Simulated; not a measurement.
**Sn: single-point calculation**

System: Sn (2 atoms in the cell).
Method: independent-particle optics of PBE with spin-orbit coupling bands, plane waves, PAW.

The structure was built on a prototype by a generator. The geometry comes from this level: r2SCAN. Figures and captions count atoms from 1; the log counts them from 0 in places.

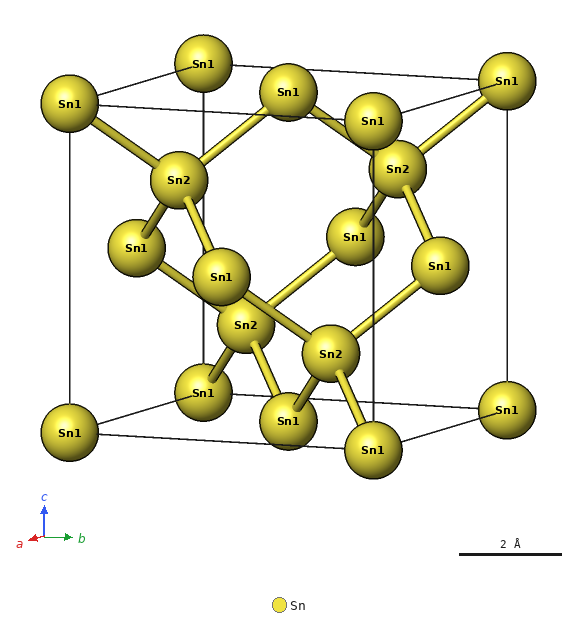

Figure 1. The structure as given in the input (ball-and-stick view of the cell 4 times as large as that of the calculation, set on its symmetry axes, seen slightly off an axis; atoms are numbered from 1 in the order of the input). An atom can appear more than once, as a periodic image. Near neighbours in the periodic cell (some may lie outside the picture): Sn has 4 Sn at 2.84 Å.

Results in brief

```json
{"quantity": "outcome", "value": "converged"}
{"quantity": "space group (tolerance 0.01 Å)", "value": "Fd-3m (227)"}
{"quantity": "electrons treated", "value": "28"}
{"quantity": "free energy", "value": "−12052.5369 eV"}
{"quantity": "Fermi energy", "value": "7.306 eV"}
{"quantity": "band gap", "value": "none (metallic)"}
{"quantity": "net moment of the cell", "value": "0.00 μB"}
{"quantity": "integrated absolute moment", "value": "0.00 μB"}
{"quantity": "hardware", "value": "4 threads of Arm Neoverse V2, 24 GiB of memory available, shared host"}
{"quantity": "wall time", "value": "39 s (CPU time 96 s)"}
{"quantity": "peak memory", "value": "0.67 GiB"}
```

Remarks

Warnings of the run: the optical spectrum is taken on partly filled bands.

Input file
```yaml
crystal:
  lattice:
    - [0.0, 3.2844597788, 3.2844597788]
    - [3.2844597788, 0.0, 3.2844597788]
    - [3.2844597788, 3.2844597788, 0.0]
  atoms:
    - { symbol: Sn, position: [0.0, 0.0, 0.0] }
    - { symbol: Sn, position: [0.25, 0.25, 0.25] }
kpoints:
  mp_grid: { grid: [4, 4, 4] }
hamiltonian:
  xc: pbe
scf:
  occupations: { method: fermi_dirac, width: 0.02 }
  n_extra_bands: 24
magnetization:
  noncollinear: true
  spin_orbit: true
output:
  optics: { e_range: [0, 12], de: 0.05, sigma: 0.1, bands: scf }
```

Run as:
```bash
dft run input.yaml --threads 4 --pin off --max-ram 3686MiB --backend cpu --events-out ev --progress --plain --runs-dir out
```

Log
```
scf.n_extra_bands = 24 over 28 filled bands (N_el = 28.0): the run solves 52 bands
Engine: dft, aarch64-unknown-linux-gnu
Pseudopotentials: kind: paw_fr
Pseudopotential: Sn, paw_fr, valence charge 14, recommended cutoff 420 eV (normal), Sn.paw#standard-fr
Functional definition: PBE
  parameter kappa = 0.804
  parameter beta = 0.06672455060314922
  exchange = pbe_x(kappa = kappa, mu = beta*pi^2/3)
  correlation = pbe_c(beta = beta)
non-collinear run that drives no moment, with spin-orbit: no starting moment large enough to seed its density (crystal.atoms[].spin), no starting occupations that ask for one, no magnetisation constraint and no magnetic field, so the semilocal B_xc is pinned to zero
Crystal: 2 atoms, lattice volume = 70.863 Å³
Basis set: ecut = 420 eV, 1411 PW (Γ)
Bands: 52, of which v1, the nominal top of the filled ones, is band 28 counted from 1 (27 counted from 0)
Symmetry: 48 space group operations + 48 with time reversal
Magnetic group: BNS 227.129 (UNI 1631), of the structure as read, at distance tolerance 4.1e-5 Å
k-points: 8 of 64
Projection manifold: j_resolved (fully-relativistic pseudo-atomic orbitals)
Non-local potential: Sn, projectors of the file, l = 0: 2, l = 1: 4, l = 2: 4, l = 3: 4
PAW form: soft (Blöchl's): semilocal exchange-correlation on the pseudo side does not see the compensation charge
PAW one-centre angular grid: Sn, 590 points (default); XC on 64 Gauss nodes
Initial density: superposition of atomic densities (chi_scale 0.1, normalization cell)
Initial wavefunctions: pseudopotential atomic-orbital guess
Functional: x = pbe(κ = 0.804, μ = 0.2195149727645171), c = pbe(β = 0.06672455060314922)
SCF iter   1: F=—  HF=-12052.562738 eV  |F-HF|=—  |Δ(HF+E_count)|=         —  Δρ=2.21e-2  dr2=3.54e-1  dr2_m=0.00e0 (ungated)  ethr=3.10e-3  |M|=0.00e0 ∫|m|=0.00e0 μB  |m|>n=0.0e0 m-floor=0.0e0 τ_xc=0.0e0  β_m=0.30  ⟨swp⟩=7.2  Hψ=1062  notcnv=0  defer=96
preconditioner: auto → none  [insulator: Δε(μ)=0.311 eV  Ē_g=24.735 eV  σ=0.020 eV  W_gap=0.75  n_scr=14 (ndim 8)  ℏωp=23.3 eV  f_vac=0.010  D(μ)=1.17/eV (n_scr^D=8)  ε∞_Penn≈1.9]
SCF iter   2: F=—  HF=-12052.542334 eV  |F-HF|=—  |Δ(HF+E_count)|=   2.04e-2  Δρ=1.53e-2  dr2=1.62e-1  dr2_m=0.00e0 (ungated)  ethr=1.27e-3  |M|=0.00e0 ∫|m|=0.00e0 μB  |m|>n=0.0e0 m-floor=0.0e0 τ_xc=0.0e0  β_m=0.62  ⟨swp⟩=1.1  Hψ=241  notcnv=0  defer=112
SCF iter   3: F=—  HF=-12052.537345 eV  |F-HF|=—  |Δ(HF+E_count)|=   4.99e-3  Δρ=2.22e-3  dr2=1.70e-3  dr2_m=0.00e0 (ungated)  ethr=5.80e-4  |M|=0.00e0 ∫|m|=0.00e0 μB  |m|>n=0.0e0 m-floor=0.0e0 τ_xc=0.0e0  β_m=0.81  ⟨swp⟩=3.0  Hψ=282  notcnv=0  defer=134
SCF iter   4: F=—  HF=-12052.537024 eV  |F-HF|=—  |Δ(HF+E_count)|=   3.22e-4  Δρ=6.18e-4  dr2=2.77e-4  dr2_m=0.00e0 (ungated)  ethr=6.06e-6  |M|=0.00e0 ∫|m|=0.00e0 μB  |m|>n=0.0e0 m-floor=0.0e0 τ_xc=0.0e0  β_m=0.72  ⟨swp⟩=2.0  Hψ=282  notcnv=0  defer=134
SCF iter   5: F=—  HF=-12052.536878 eV  |F-HF|=—  |Δ(HF+E_count)|=   1.46e-4  Δρ=2.53e-4  dr2=4.05e-5  dr2_m=0.00e0 (ungated)  ethr=9.90e-7  |M|=0.00e0 ∫|m|=0.00e0 μB  |m|>n=0.0e0 m-floor=0.0e0 τ_xc=0.0e0  β_m=0.86  ⟨swp⟩=2.0  Hψ=251  notcnv=0  defer=134
SCF iter   6: F=—  HF=-12052.536856 eV  |F-HF|=—  |Δ(HF+E_count)|=   2.18e-5  Δρ=4.44e-5  dr2=1.16e-6  dr2_m=0.00e0 (ungated)  ethr=1.45e-7  |M|=0.00e0 ∫|m|=0.00e0 μB  |m|>n=0.0e0 m-floor=0.0e0 τ_xc=0.0e0  β_m=0.93  ⟨swp⟩=2.0  Hψ=251  notcnv=0  defer=134
SCF iter   7: F=—  HF=-12052.536855 eV  |F-HF|=—  |Δ(HF+E_count)|=   1.67e-6  Δρ=3.53e-6  dr2=7.88e-9  dr2_m=0.00e0 (ungated)  ethr=4.14e-9  |M|=0.00e0 ∫|m|=0.00e0 μB  |m|>n=0.0e0 m-floor=0.0e0 τ_xc=0.0e0  β_m=0.96  ⟨swp⟩=2.0  Hψ=253  notcnv=0  defer=134
SCF iter   8: F=—  HF=-12052.536855 eV  |F-HF|=—  |Δ(HF+E_count)|=   1.04e-9  Δρ=1.41e-7  dr2=1.31e-11  dr2_m=0.00e0 (ungated)  ethr=2.81e-11  |M|=0.00e0 ∫|m|=0.00e0 μB  |m|>n=0.0e0 m-floor=0.0e0 τ_xc=0.0e0  β_m=0.98  ⟨swp⟩=2.1  Hψ=254  notcnv=0  defer=134
SCF iter   9: F=-12052.536855 eV  HF=-12052.536855 eV  |F-HF|=3.64e-12  |Δ(HF+E_count)|=    0.00e0  Δρ=6.39e-9  dr2=3.49e-14  dr2_m=0.00e0 (ungated)  ethr=1.00e-12  |M|=0.00e0 ∫|m|=0.00e0 μB  |m|>n=0.0e0 m-floor=0.0e0 τ_xc=0.0e0  ⟨swp⟩=14.5  Hψ=1131  notcnv=0
SCF 1 converged in 9 iterations: F = -12052.536855 eV  dr2 = 3.49e-14
  greatest PAW one-centre occupation: 0.990 electrons in one spin orbital (limit 2), on the Sn atom at site 0 (counted from 0), in its partial waves of l = 2
Optics k sum: 0 of 8 k-points
Optics k sum: 1 of 8 k-points
Optics k sum: 2 of 8 k-points
Optics k sum: 3 of 8 k-points
Optics k sum: 4 of 8 k-points
Optics k sum: 5 of 8 k-points
Optics k sum: 6 of 8 k-points
Optics k sum: 7 of 8 k-points
Optics k sum: 8 of 8 k-points
Optics k sum: 0 of 8 k-points
Optics k sum: 1 of 8 k-points
Optics k sum: 2 of 8 k-points
Optics k sum: 3 of 8 k-points
Optics k sum: 4 of 8 k-points
Optics k sum: 5 of 8 k-points
Optics k sum: 6 of 8 k-points
Optics k sum: 7 of 8 k-points
Optics k sum: 8 of 8 k-points
Optics k sum: 0 of 8 k-points
Optics k sum: 1 of 8 k-points
Optics k sum: 2 of 8 k-points
Optics k sum: 3 of 8 k-points
Optics k sum: 4 of 8 k-points
Optics k sum: 5 of 8 k-points
Optics k sum: 6 of 8 k-points
Optics k sum: 7 of 8 k-points
Optics k sum: 8 of 8 k-points
Optics k sum: 0 of 8 k-points
Optics k sum: 1 of 8 k-points
Optics k sum: 2 of 8 k-points
Optics k sum: 3 of 8 k-points
Optics k sum: 4 of 8 k-points
Optics k sum: 5 of 8 k-points
Optics k sum: 6 of 8 k-points
Optics k sum: 7 of 8 k-points
Optics k sum: 8 of 8 k-points
Optics k sum: 0 of 8 k-points
Optics k sum: 1 of 8 k-points
Optics k sum: 2 of 8 k-points
Optics k sum: 3 of 8 k-points
Optics k sum: 4 of 8 k-points
Optics k sum: 5 of 8 k-points
Optics k sum: 6 of 8 k-points
Optics k sum: 7 of 8 k-points
Optics k sum: 8 of 8 k-points
SCF converged after 9 iterations
Magnetization: |M| = 0.0000 μB,  M = (+0.0000, +0.0000, +0.0000) μB
Absolute magnetization: 0.0000 μB (∫|m|)
  site 0: m = (+0.0000, +0.0000, +0.0000) μB, |m| = 0.0000 μB  (R = 1.17 Å)
  site 1: m = (+0.0000, +0.0000, +0.0000) μB, |m| = 0.0000 μB  (R = 1.17 Å)
Free energy (F): -12052.536855 eV
Harris-Foulkes:  -12052.536855 eV  (|F-HF|=3.64e-12)
Internal energy: -12052.535449 eV  (E = F + TS)
E sigma→0 (E₀):  -12052.536152 eV
Entropy (-TS):   -0.001406 eV (-0.703 meV/atom)
Fermi energy:    7.306470 eV
--- Per-component energies (eV) ---
  E_band       = -257.069560
  E_kinetic    = 374.812471
  E_local      = -2347.984444  (includes V_loc(G=0)·N_el)
  E_nonlocal   = -63.519645
  E_hartree    = 1343.408973
  E_xc         = -764.345615
  E_vxc        = -190.844419  (∫ρ·V_xc dr)
  E_paw        = -8280.474144  (= ΣΔE_a)
  E_vpaw       = -716.351464  (= ΣTr[D̂ρ^β])
  E_aug_tail   = -0.000001  (compensation charges beyond the density's cutoff)
  E_ewald      = -2314.433045
  E_smearing   = -0.001406  (= −TS)
  E_closure    = 0.000000  (closes the sum)
  Σ components = -12052.536855   (vs F -12052.536855, Δ=0.00e0)
--- Band table (eV; the first three rows and the last of 8) ---
  k-point 0: bands = ["-14.6798", "-14.6798", "-14.6798", "-14.6798", "-14.5910", "-14.5910", "-14.5910", "-14.5910", "-13.7652", "-13.7652", "-13.5737", "-13.5737", "-13.5737", "-13.5737", "-13.5279", "-13.5279", "-13.5279", "-13.5279", "-13.4172", "-13.4172", "-2.9516", "-2.9516", "6.5372", "6.5372", "7.0408", "7.0408", "7.7042", "7.7042", "7.7042", "7.7042", "9.2275", "9.2275", "9.6970", "9.6970", "9.6970", "9.6970", "12.4266", "12.4266", "15.2607", "15.2607", "15.2607", "15.2607", "15.6815", "15.6815", "15.7281", "15.7281", "15.7281", "15.7281", "18.2038", "18.2038", "24.9274", "24.9274"]
  k-point 1: bands = ["-14.6850", "-14.6850", "-14.6671", "-14.6671", "-14.6036", "-14.6036", "-14.5836", "-14.5836", "-13.7360", "-13.7360", "-13.6210", "-13.6210", "-13.6007", "-13.6007", "-13.4979", "-13.4979", "-13.4931", "-13.4931", "-13.4321", "-13.4321", "-2.3872", "-2.3872", "3.4015", "3.4015", "6.5454", "6.5454", "6.9736", "6.9736", "7.6785", "7.6785", "10.2667", "10.2667", "10.5634", "10.5634", "11.7893", "11.7893", "13.6958", "13.6958", "14.2232", "14.2232", "14.2556", "14.2556", "15.8988", "15.8988", "18.9174", "18.9174", "18.9589", "18.9589", "21.1985", "21.1985", "21.2462", "21.2462"]
  k-point 2: bands = ["-14.6890", "-14.6890", "-14.6451", "-14.6451", "-14.6250", "-14.6250", "-14.5773", "-14.5773", "-13.6870", "-13.6870", "-13.6712", "-13.6712", "-13.6167", "-13.6167", "-13.4788", "-13.4788", "-13.4634", "-13.4634", "-13.4589", "-13.4589", "-1.4003", "-1.4003", "1.2450", "1.2450", "6.1143", "6.1143", "6.5364", "6.5364", "7.3284", "7.3284", "10.4980", "10.4980", "10.7112", "10.7112", "13.0881", "13.0881", "15.6691", "15.6691", "15.9824", "15.9824", "16.0901", "16.0901", "16.1796", "16.1796", "17.4719", "17.4719", "17.5075", "17.5075", "21.5642", "21.5642", "22.9763", "22.9763"]
  k-point 7: bands = ["-14.6860", "-14.6860", "-14.6548", "-14.6548", "-14.6194", "-14.6194", "-14.5739", "-14.5739", "-13.6944", "-13.6944", "-13.6439", "-13.6439", "-13.5878", "-13.5878", "-13.5722", "-13.5722", "-13.4634", "-13.4634", "-13.4116", "-13.4116", "0.0511", "0.0511", "0.1002", "0.1002", "4.4112", "4.4112", "4.5860", "4.5860", "10.5396", "10.5396", "10.8563", "10.8563", "11.4293", "11.4293", "11.4502", "11.4502", "16.0851", "16.0851", "16.4073", "16.4073", "17.3929", "17.3929", "17.5715", "17.5715", "20.0839", "20.0839", "20.1343", "20.1343", "20.2753", "20.2753", "20.3208", "20.3208"]
```

File optics_head.txt
```
# E[eV]	eps2_interband_xx	eps2_interband_yy	eps2_interband_zz	eps2_interband_xy	eps2_interband_xz	eps2_interband_yz	eps1_interband_xx	eps1_interband_yy	eps1_interband_zz	eps1_interband_xy	eps1_interband_xz	eps1_interband_yz	eps2_xx	eps2_yy	eps2_zz	eps2_xy	eps2_xz	eps2_yz	eps1_xx	eps1_yy	eps1_zz	eps1
# format = dft-optics/6
# intraband_term = drude
# n_periodic_directions = 3
# eps1_interband_at_0(xx yy zz xy xz yz) = 28.202199 28.202199 28.202199 0.000000 -0.000000 0.000000
# k_sum = mesh_cells
# eps2_relative_error = 0.0080
# drude_weight_relative_error = 0.0342
# eps1_interband_at_0_relative_error = 0.0068
# f_sum_interband_n_eff(xx yy zz) = 10.927722 10.927722 10.927722
# f_sum_interband_n_eff_momentum_only(xx yy zz) = 7.633334 7.633334 7.633334
# fermi_ev = 7.483227
# fermi_mp_grid = 4 4 4
# fermi_mp_shift = 0 0 0
# occupation_method = fermi_dirac
# smearing_width_ev = 2e-2
# drude_damping_ev = 0e0
# drude_plasma_energy_squared_ev2(xx yy zz xy xz yz) = 1.686545 1.686545 1.686545 0.000000 -0.000000 -0.000000
# drude_plasma_energy_ev(xx yy zz) = 1.298671 1.298671 1.298671
# f_sum_intraband_n_eff(xx yy zz) = 0.086677 0.086677 0.086677
# unresolved_interband_energy_squared_ev2(xx yy zz xy xz yz) = 0.000000 0.000000 0.000000 0.000000 0.000000 0.000000
# f_sum_unresolved_interband_n_eff(xx yy zz) = 0.000000 0.000000 0.000000
# f_sum_n_eff(xx yy zz) = 11.014399 11.014399 11.014399 of n_electrons = 28.000000
# loss_f_sum_n_eff(xx yy zz) = 11.013365 11.013365 11.013365
# perfect_screening_sum(xx yy zz) = 1.000000 1.000000 1.000000
# perfect_screening_sum_on_rows(xx yy zz) = 0.970556 0.970556 0.970556
# perfect_screening_limit(xx yy zz) = 1.000000 1.000000 1.000000
# the maxima of the summed bands' own loss function (the loss_summed_bands columns) are measured between the rows too: peak_sampling_summed_bands says what part of their heights the rows count for, and missed_extrema_summed_bands lists those of which they count for under four fifths, the half width
# peak_sampling_summed_bands_xx(least_part_sampled least_sampled_at_ev n_extrema n_missed) = 6.150556e-4 0.23700355944427773 7 1
# missed_extrema_summed_bands_xx_0(kind at_ev height curvature_half_width_ev lorentzian_area_ev part_sampled) = finite 0.23700355944427773 1.137675e1 3.224150e-4 1.152347e-2 6.150556e-4
# peak_sampling_summed_bands_yy(least_part_sampled least_sampled_at_ev n_extrema n_missed) = 6.150556e-4 0.23700355944427776 7 1
# missed_extrema_summed_bands_yy_0(kind at_ev height curvature_half_width_ev lorentzian_area_ev part_sampled) = finite 0.23700355944427776 1.137675e1 3.224150e-4 1.152347e-2 6.150556e-4
# peak_sampling_summed_bands_zz(least_part_sampled least_sampled_at_ev n_extrema n_missed) = 6.150556e-4 0.23700355944427776 7 1
# missed_extrema_summed_bands_zz_0(kind at_ev height curvature_half_width_ev lorentzian_area_ev part_sampled) = finite 0.23700355944427776 1.137675e1 3.224150e-4 1.152347e-2 6.150556e-4
# n_bands = 52
# the loss_summed_bands columns' heights are not shown to be converged in n_bands (the SCF's count)
# valid_up_to_ev = 12.314456
# evaluated_top_ev = 40.150000
# all_electron_strengths = true
```
